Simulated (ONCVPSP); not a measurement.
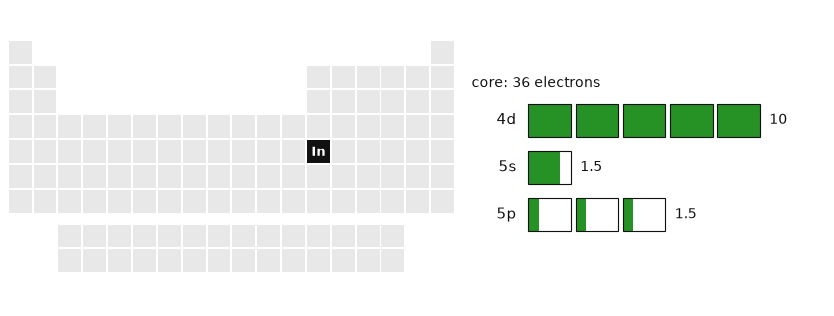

Left, the place of indium in the periodic table; right, the valence shells of the reference configuration: a box for each of the 2l + 1 orbitals, shaded by the share of the shell that is filled, with the electron count at the right.

In: pseudopotential generation

- system: indium (In, Z = 49), core [Kr], reference valence 4d10 5s1.5 5p1.5, valence charge 13.
- method: ONCV potential, PBE, non-relativistic, made with ONCVPSP 4.0.1

### Input
```
# ATOM AND REFERENCE CONFIGURATION
# atsym  z   nc   nv     iexc    psfile
  In 49.00    8    3        4      upf
#
#   n    l    f
    1    0    2.00
    2    0    2.00
    2    1    6.00
    3    0    2.00
    3    1    6.00
    3    2   10.00
    4    0    2.00
    4    1    6.00
    4    2   10.00
    5    0    1.50
    5    1    1.50
#
# PSEUDOPOTENTIAL AND OPTIMIZATION
# lmax
    2
#
#   l,   rc,      ep,       ncon, nbas, qcut
    0    2.10    0.00    4    9    3.70
    1    2.85    0.00    4    8    3.00
    2    1.60    0.00    4    8    9.80
#
# LOCAL POTENTIAL
# lloc, lpopt,  rc(5),   dvloc0
    4    1    1.30    4.00
#
# VANDERBILT-KLEINMAN-BYLANDER PROJECTORs
# l, nproj, debl
    0    2    1.90
    1    2    3.20
    2    2    0.80
#
# MODEL CORE CHARGE
# icmod, fcfact, rcfact
    0    0.00    0.00
#
# LOG DERIVATIVE ANALYSIS
# epsh1, epsh2, depsh
   -2.00    5.00    0.02
#
# OUTPUT GRID
# rlmax, drl
    6.00    0.01
#
# TEST CONFIGURATIONS
# ncnf
    4
# nvcnf
#   n    l    f
    3
    4    2   10.00
    5    0    2.00
    5    1    1.00
#
    3
    4    2   10.00
    5    0    2.00
    5    1    0.00
#
    3
    4    2   10.00
    5    0    1.00
    5    1    0.00
#
    3
    4    2    9.00
    5    0    0.00
    5    1    0.00
#
```

The log's header says scalar-relativistic, as this program prints it for non-relativistic runs too.

Hardware: 1 CPU thread, shared host.

Command:
```bash
oncvpspnr.x < In.dat > In.out
```

### Output (extracts)
```
ONCVPSP  (Optimized Norm-Conservinng Vanderbilt PSeudopotential)
scalar-relativistic version 4.0.1

#   n    l    f        energy (Ha)
    1    0    2.00    -9.8480553E+02
    2    0    2.00    -1.4423538E+02
    2    1    6.00    -1.3470121E+02
    3    0    2.00    -2.7289095E+01
    3    1    6.00    -2.3386847E+01
    3    2   10.00    -1.6158323E+01
    4    0    2.00    -4.1004454E+00
    4    1    6.00    -2.8274161E+00
    4    2   10.00    -7.5422113E-01
    5    0    1.50    -2.9749443E-01
    5    1    1.50    -1.0762627E-01

Reference configufation results
  iterations    23
  all-electron total energy (Ha)   -5.74199284D+03

Begin loop to  construct optimized pseudo wave functions
and semi-local pseudopoentials for all angular momenta

   Wellstate for l =  0  n =  7
     eigenvalue =   1.6025
     asymptotic potential =   2.1025
     half-point radius =  4.6383

Calculating optimized projector #   1

 for l=   0

    Fraction of norm inside rc  0.294912
    Optimizing pswf for qcut=   3.69 a_B^-1,  ecut=   6.82 Ha
    Residual kinetic energy error=  6.29D-05 Ha
 ERROR pspot:  first pseudo wave function has node,          program will stop
 ERROR pspot: try changing psp parameters for this l
```

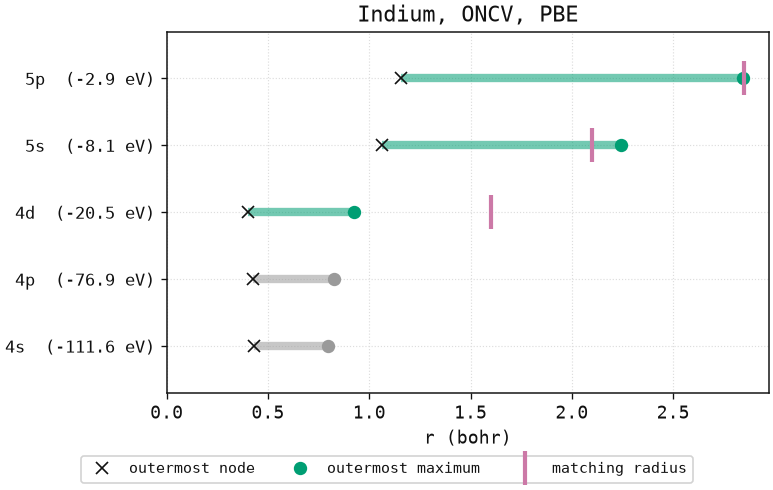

Outer shells of the all-electron reference atom: each bar runs from the outermost node (or the nucleus) to the outermost maximum of u(r); the tick is the radius chosen for the pseudo-wave. Shells without a tick have no pseudo-wave of their own. Levels, nodes and maxima are from ld1.x, non-relativistic.

- Radii against the shells: 4d: 1.60 bohr, outside the maximum; 5s: 2.10 bohr, between node and maximum; 5p: 2.85 bohr, outside the maximum.

### Outcome

- outcome: ended with an error

### What went wrong

The generator stopped with the message “ERROR pspot: first pseudo wave function has node, program will stop”. In words: the optimised pseudo-wave of the first projector has a node, so the radial equation cannot be inverted for a potential. It was at work on the s channel when it stopped.

Timing: the ONCVPSP run behind this lasted 0.4 s of wall time on one thread (processor not recorded).
